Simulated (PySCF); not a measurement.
# C2H4 (ethylene): levels of theory compared

Aim: a comparison of 4 runs (M06-2X/def2-TZVP, M06-L/def2-TZVP, TPSS/def2-TZVP, wB97X/def2-TZVP) of C2H4 (ethylene). The job is set up through a Python script.

The calculation is run with PySCF 2.14.0.

1 further run of the same task is left out (set aside as unsound or not needed).

## 1. The system as given

C2H4 has 6 atoms, charge 0, and is taken as a singlet. SMILES: `C=C`. The C2–H5 distance was set to 1.410 Å, away from the relaxed value.

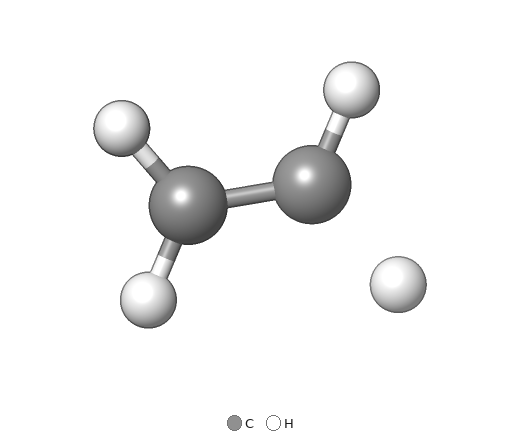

The structure, seen from a chosen angle (carbon grey, hydrogen white).

## 2. A single-point energy at M06-2X/def2-TZVP (run 1)

The input, input.xyz:

```xyz
6
C2H4
C     -0.051569    -0.871761     0.082677
C      0.123361     0.408119     0.368307
H      0.067851    -1.644561     0.834437
H     -0.321569    -1.200921    -0.915003
H     -0.032090     1.412740    -0.608910
H      0.393381     0.737269     1.365977
```

The input, input.py:

```python
from pyscf import gto, dft

system = gto.M(
    atom='input.xyz',
    max_memory=1860,
    basis='def2-tzvp',
    verbose=3,
)

calc0 = dft.RKS(system, xc='m06-2x')
calc0.grids.level = 5
calc0.conv_tol = 1e-10
calc0.kernel()
if not calc0.converged:
    calc0 = calc0.newton().run(calc0.mo_coeff, calc0.mo_occ)

e_tot = calc0.e_tot
print('E = %.10f Eh' % e_tot)
```

On the command line:

```sh
$ OMP_NUM_THREADS=1 python input.py
```

What it wrote:

```text
converged SCF energy = -78.5320829844629
E = -78.5320829845 Eh
```

Run time: 17 s. Hardware: 1 thread of Arm Neoverse V2, shared host; peak memory 0.47 GiB.

## 3. The energy at M06-L/def2-TZVP (run 2)

The input, calc.py:

```python
from pyscf import gto, dft

molecule = gto.Mole()
molecule.atom = '''
C       -0.051569      -0.871761       0.082677
C        0.123361       0.408119       0.368307
H        0.067851      -1.644561       0.834437
H       -0.321569      -1.200921      -0.915003
H       -0.032090       1.412740      -0.608910
H        0.393381       0.737269       1.365977
'''
molecule.basis = 'def2-tzvp'
molecule.max_memory = 1860
molecule.charge = 0
molecule.verbose = 3
molecule.spin = 0
molecule.build()

mf = dft.RKS(molecule)
mf.xc = 'm06-l'
mf.conv_tol = 1e-10
mf.grids.level = 5
mf.kernel()
if not mf.converged:
    mf = mf.newton().run(mf.mo_coeff, mf.mo_occ)

e_tot = mf.e_tot
print(f'total energy: {e_tot:.8f} hartree')
```

On the command line:

```sh
$ OMP_NUM_THREADS=1 python calc.py
```

What it wrote:

```text
converged SCF energy = -78.5628430923344
total energy: -78.56284309 hartree
```

It took 18 s on 1 thread of Arm Neoverse V2, shared host; peak memory 0.47 GiB.

Run 3 isn't shown in full; the table further down has it.

## 4. A single-point energy at wB97X/def2-TZVP (run 4)

Edit input.xyz of step 2 so:

```diff
@@ -1,3 +1,3 @@
 6
-C2H4
+
 C     -0.051569    -0.871761     0.082677
```

The input, job.py:

```python
from pyscf import gto, dft

system = gto.M(
    atom='input.xyz',
    basis='def2-tzvp',
    verbose=3,
    max_memory=1860,
    spin=0,
)

mf = dft.RKS(system)
mf.xc = 'wb97x'
mf.grids.level = 5
mf.conv_tol = 1e-10
mf.kernel()
if not mf.converged:
    mf = mf.newton().run(mf.mo_coeff, mf.mo_occ)

energy = mf.e_tot
print(f'total energy: {energy:.8f} hartree')
```

On the command line:

```sh
$ OMP_NUM_THREADS=1 python job.py
```

What it wrote:

```text
converged SCF energy = -78.5508539605659
total energy: -78.55085396 hartree
```

Wall time 11 s (1 thread of Arm Neoverse V2, shared host); peak memory 0.41 GiB.

## 5. The series

```csv
run,level,energy (Eh),dipole moment (D),HOMO energy (eV),LUMO energy (eV),wall time
1,M06-2X/def2-TZVP,-78.532083,0.21,-9.22,1.07,17 s
2,M06-L/def2-TZVP,-78.562843,0.24,-6.93,-0.60,18 s
3,TPSS/def2-TZVP,-78.595569,0.28,-6.83,-0.73,19 s
4,wB97X/def2-TZVP,-78.550854,0.24,-10.43,2.35,11 s
```

## 6. Summary of results

| quantity | value |
| --- | --- |
| run 4: total energy | -78.55085 Eh |
| run 4: dipole moment | 0.24 D |
| run 4: HOMO energy | -10.43 eV |
| run 4: LUMO energy | 2.35 eV |
| run 4: HOMO–LUMO gap | 12.78 eV |

**Reading.** The dipole moment (its size) runs from 0.21 D (M06-2X/def2-TZVP) to 0.28 D (TPSS/def2-TZVP). The HOMO–LUMO gap runs from 6.10 eV (TPSS/def2-TZVP) to 12.78 eV (wB97X/def2-TZVP). Totals of different functionals can't be ranked against each other. All runs together took 65 s, the longest 19 s.
